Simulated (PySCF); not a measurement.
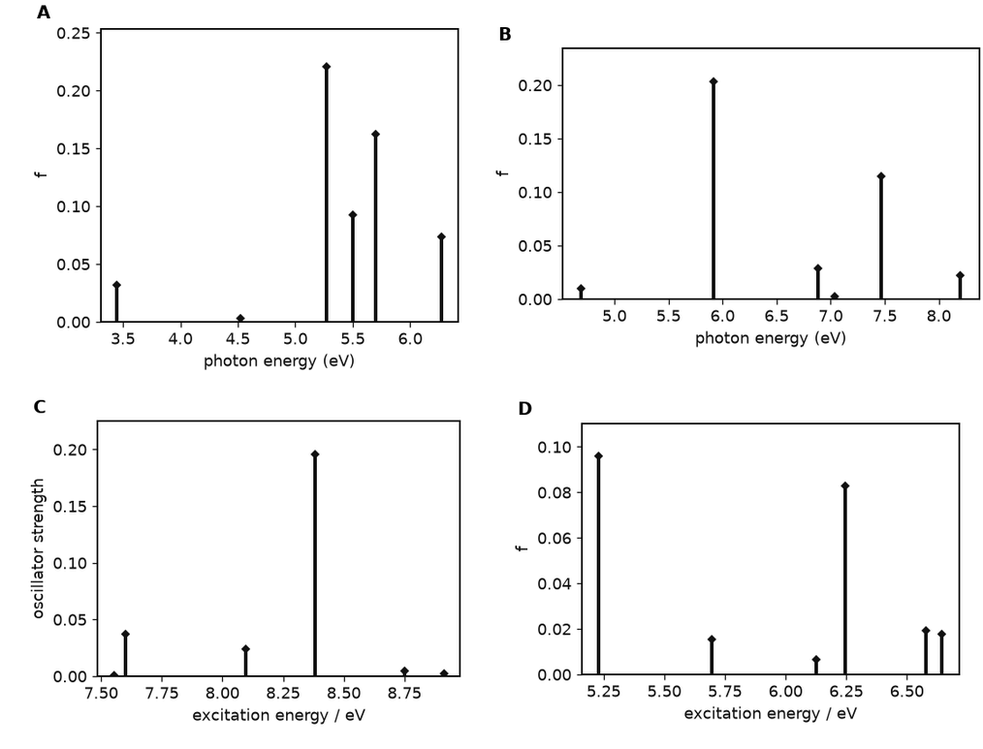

Vertical TDDFT excitations, PBE0/def2-SVPD, PySCF 2.14.0, at a GFN2-xTB geometry (no frequency check), gas phase. Each panel shows the lowest singlet states that were computed.

Which panel belongs to which molecule?
1. C₇H₁₀Si, SMILES C#C[C@@H]1CC[Si@H]1C=C
2. C₄H₆N₂, SMILES C=C/N=C\N=C
3. CH₃P, SMILES C=P
4. CH₆BN, SMILES CBN

A: 2 (S1 at 3.45 eV, brightest at 5.27 eV)
B: 3 (S1 at 4.69 eV, brightest at 5.92 eV)
C: 4 (S1 at 7.55 eV, brightest at 8.38 eV)
D: 1 (S1 at 5.23 eV, brightest at 5.23 eV)

Limits of at least one run: core orbitals are frozen in the response; one conformer of a flexible molecule; states above the negative HOMO energy depend on the basis; the tight-binding geometry is rougher than a DFT one and adds to the error.

Timing: 4 timed runs behind this (TDDFT PBE0/def2-SVPD; inputs of 5 to 18 atoms) took 1.4 to 49 s of wall time each, on one thread of various Arm Neoverse processors. The hosts were shared, so the times are rough.
